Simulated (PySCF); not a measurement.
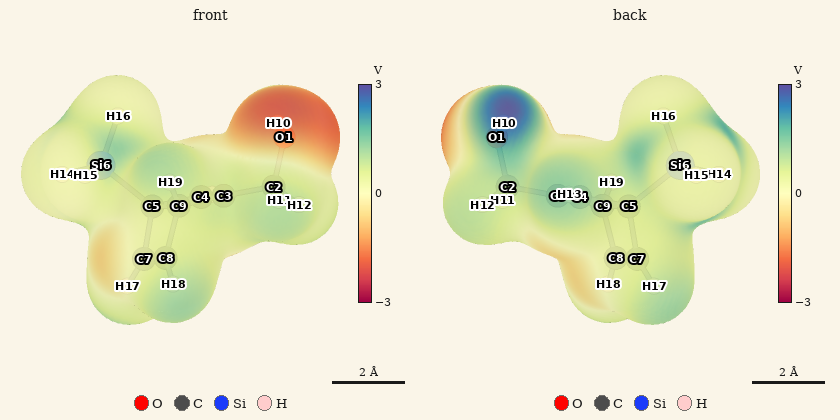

C7H10OSi. The molecular electrostatic potential painted on the density surface at 0.004 e/bohr³, seen from the front and from behind; red is negative and blue positive.

Geometry: GFN2-xTB.

All numbers below come from PBE0/pcSseg-1, SCF density, gas phase, non-relativistic in PySCF.

The calculation's input:

```
{"job": {"kind": "nmr", "xc": "PBE0", "basis": "pcSseg-1"}, "charge": 0, "multiplicity": 1}
O      3.273280     0.394138    -0.182067
C      2.423891    -0.726334    -0.353367
C      0.978506    -0.354862    -0.317849
C      0.106671     0.150486    -1.192056
C     -1.033024     0.213384    -0.200336
Si    -1.922538     1.846392     0.105317
C     -1.767494    -1.103236    -0.074893
C     -0.915346    -1.612164     0.808894
C     -0.016979    -0.401396     0.821869
H      3.046909     1.053873    -0.847045
H      2.663248    -1.401171     0.471840
H      2.652770    -1.230686    -1.305553
H      0.137384     0.398247    -2.237311
H     -2.715761     1.723035     1.328027
H     -2.787704     2.125890    -1.043645
H     -0.914319     2.898513     0.245069
H     -2.644041    -1.463751    -0.579538
H     -0.831130    -2.548690     1.328445
H      0.255873     0.047585     1.769812
```

Launched as:

```sh
OMP_NUM_THREADS=1 python probes_run.py task.json out
```

Question: Which sites attract a positive test charge, and which a negative one?

Answer: A positive charge is drawn to the negative regions and a negative charge to the positive ones. The most negative region (about −1.9 V) lies over O1, the most positive (about +2.6 V) over H10. O1 is a likely acceptor of a hydrogen bond.

Time and hardware: the PBE0/pcSseg-1 NMR shielding run behind this (19 atoms in its input) needed 93 s on one thread of Arm Neoverse N1, with a peak memory of 0.95 GiB. The host was shared with other jobs, which can slow a run.
